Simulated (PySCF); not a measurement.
Run report: Al₁₂N₁₂H₁₂, excited-state calculation

System: Al₁₂N₁₂H₁₂ ((6,0) AlN nanotube piece).
Method: TDDFT revPBE/3-21G, vertical, gas phase, core orbitals frozen in the response, virtual orbitals cut by energy (PySCF 2.14.0).

The geometry comes from this level: GFN2-xTB.

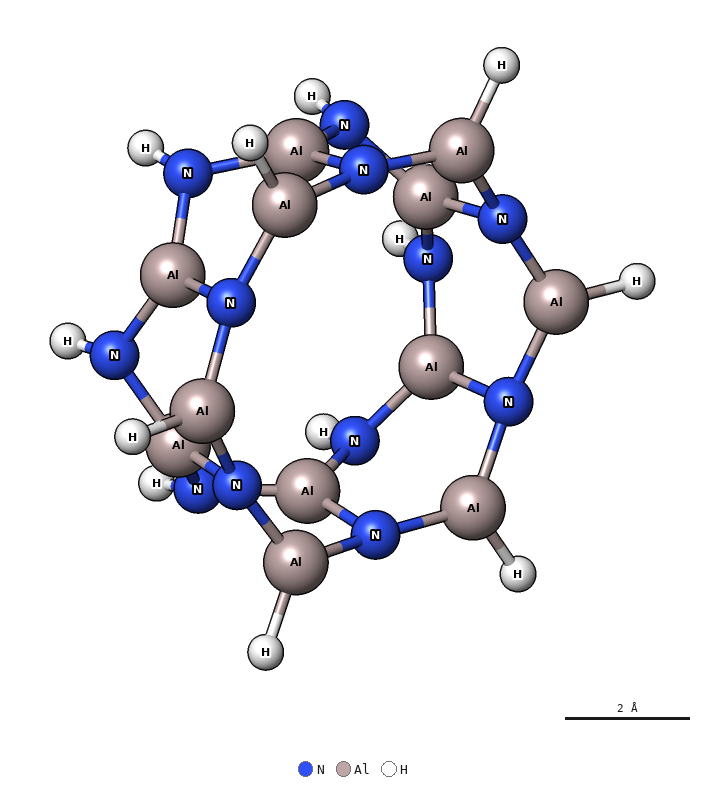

**Figure 1.** The input geometry (ball-and-stick view, seen at a tilt). Sticks mark near contacts.

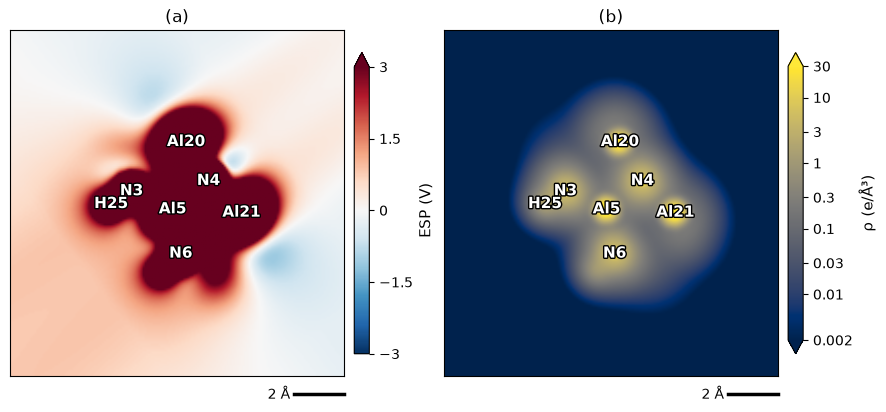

**Figure 2.** (a) electrostatic potential; (b) electron density on the plane of atoms Al5, N4 and Al21. The section cuts through N, Al and H sites. Al–N (1.81 Å): ρ is about 0.68 e/Å³ halfway. N–H (1.02 Å): ρ at the midpoint is about 2.5 e/Å³, with its minimum of 2 e/Å³ about 0.8 Å from N.

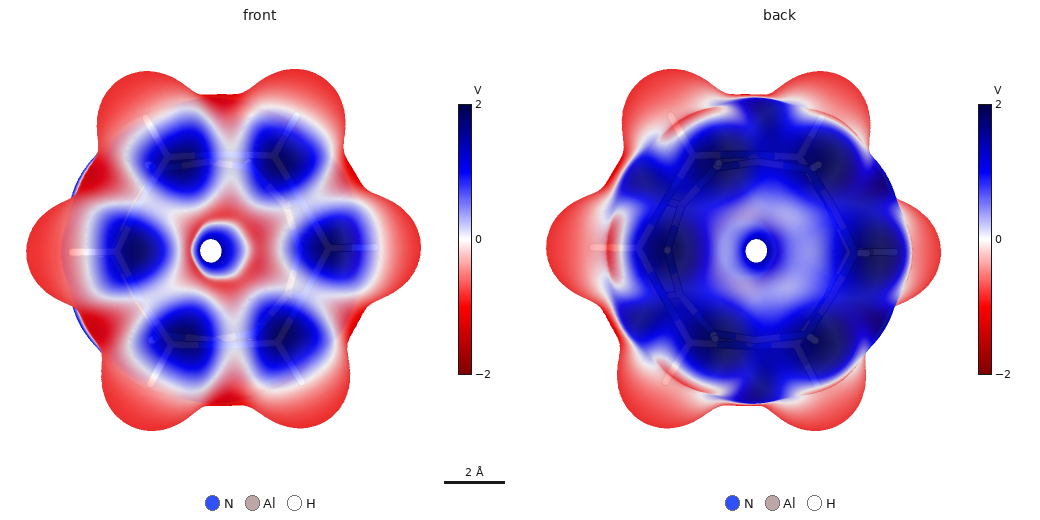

**Figure 3.** The molecular electrostatic potential painted on the density surface at 0.001 e/bohr³, seen at a tilt and from behind; the colour scale runs from red (negative) to blue (positive). A positive charge is drawn to the negative regions and a negative charge to the positive ones.

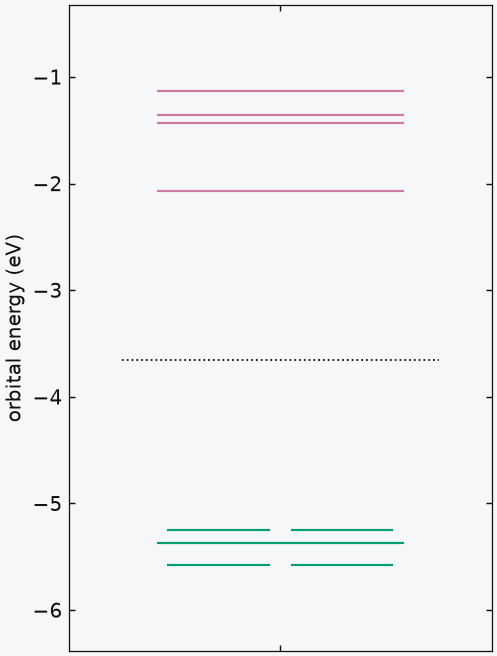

**Figure 4.** Orbital energies near the frontier; the dotted line parts filled from empty levels, and levels within 0.02 eV of each other stand side by side. Highest filled −5.24 eV, lowest empty −2.07 eV, 3.17 eV apart.

The input and output of the run follow.

Input file:
```
{"job": {"kind": "uv", "basis": "3-21G", "grid": 1, "kgrid": 1, "vcut": 1.5, "nstates": 1, "ntriplets": 0, "tda": false, "delta": ["ip_vertical"], "pop": false, "xc": "revPBE"}, "charge": 0, "multiplicity": 1}
N      2.766431     1.599004     1.248192
Al     2.577613     1.492443    -0.577247
N      1.598342     2.768408    -1.399069
N      0.001403     3.193925     1.246062
Al     0.002469     2.977953    -0.579421
N     -1.592870     2.762306    -1.399543
N     -2.766096     1.596280     1.245795
Al    -2.574897     1.486476    -0.579352
N     -3.185866    -0.003246    -1.398180
N     -2.767870    -1.598128     1.248646
Al    -2.576349    -1.490966    -0.576298
N     -1.600604    -2.768860    -1.398526
N     -0.000621    -3.192590     1.245857
Al    -0.003717    -2.975077    -0.580254
N      1.591908    -2.759615    -1.400143
N      2.763542    -1.598471     1.245190
Al     2.574436    -1.484957    -0.580019
N      3.189179     0.003671    -1.397221
Al     3.604048    -0.000670     1.490546
Al     1.803009     3.123869     1.502146
Al    -1.801890     3.122763     1.490981
Al    -3.609117    -0.000344     1.492957
Al    -1.803017    -3.123198     1.498600
Al     1.803678    -3.127941     1.486253
H      1.695372     2.932725    -2.396381
H     -1.688784     2.938362    -2.395130
H     -3.384470    -0.004530    -2.393876
H     -1.700474    -2.936241    -2.394981
H      1.691275    -2.932938    -2.395755
H      3.390900     0.012668    -2.392276
H      5.137173     0.004999     1.617923
H      2.563814     4.450235     1.660637
H     -2.564936     4.451573     1.620089
H     -5.140635     0.004729     1.635708
H     -2.570060    -4.448808     1.644671
H      2.571332    -4.454058     1.617495
```

The first line tells a small driver script what to run in PySCF; the rest is the geometry in Å.

Launched with:
```bash
OMP_NUM_THREADS=2 python <driver script> task.json out
```

The program's output:
```
start: PBE on a coarse grid of 37633 points
cycle   1  E = -3551.0397681784  dE =  1.427e+00  |g| = 2.034e+00  |ddm| = 6.874e+00
cycle   2  E = -3546.1717683819  dE =  4.868e+00  |g| = 4.541e+00  |ddm| = 1.114e+01
cycle   3  E = -3551.6479497012  dE = -5.476e+00  |g| = 1.152e+00  |ddm| = 9.261e+00
cycle   4  E = -3552.0028601583  dE = -3.549e-01  |g| = 3.397e-01  |ddm| = 1.847e+00
cycle   5  E = -3552.0274847036  dE = -2.462e-02  |g| = 7.386e-02  |ddm| = 5.039e-01
cycle   6  E = -3552.0301005584  dE = -2.616e-03  |g| = 1.465e-02  |ddm| = 1.743e-01
cycle   7  E = -3552.0301543009  dE = -5.374e-05  |g| = 7.763e-03  |ddm| = 4.418e-02
final grid: 153764 points
cycle   8  E = -3553.7997283765  dE = -1.376e-03  |g| = 3.156e-02  |ddm| = 1.764e-01
cycle   9  E = -3553.7986921984  dE =  1.036e-03  |g| = 7.193e-02  |ddm| = 1.424e-01
cycle  10  E = -3553.7999791224  dE = -1.287e-03  |g| = 1.684e-02  |ddm| = 1.024e-01
cycle  11  E = -3553.8000560767  dE = -7.695e-05  |g| = 3.654e-03  |ddm| = 2.870e-02
cycle  12  E = -3553.8000612233  dE = -5.147e-06  |g| = 1.132e-03  |ddm| = 6.313e-03
cycle  13  E = -3553.8000607069  dE =  5.164e-07  |g| = 6.159e-04  |ddm| = 2.793e-03
cycle  14  E = -3553.8000610605  dE = -3.536e-07  |g| = 1.988e-04  |ddm| = 9.037e-04
cycle  15  E = -3553.8000586683  dE =  2.392e-06  |g| = 4.637e-05  |ddm| = 3.534e-04
converged SCF energy = -3553.8000586683

Static polarisability (au): isotropic 334.251, principal 280.222 361.172 361.360

Singlet excitations
state   eV       nm        f      main configurations
  1   3.2451    382.1   0.00000   H->L 0.98
```

Summary:

- outcome: converged
- total energy: −3553.800059 hartree
- HOMO: −5.24 eV
- LUMO: −2.07 eV
- dipole moment: 6.82 D
- mean polarisability: 334.25 a.u.
- lowest excitation: 3.25 eV
- hardware: 2 CPU threads, shared host
- wall time: 31 s (CPU time 57 s)
- peak memory: 1.1 GiB

Settings chosen away from the usual ones: revPBE/3-21G; 1 states, virtual cutoff 1.5. Checks after the run noted: ip_vertical: open-shell SCF did not converge.

Hardware used: 2 threads of Arm Neoverse V2. The machine was shared with other jobs.
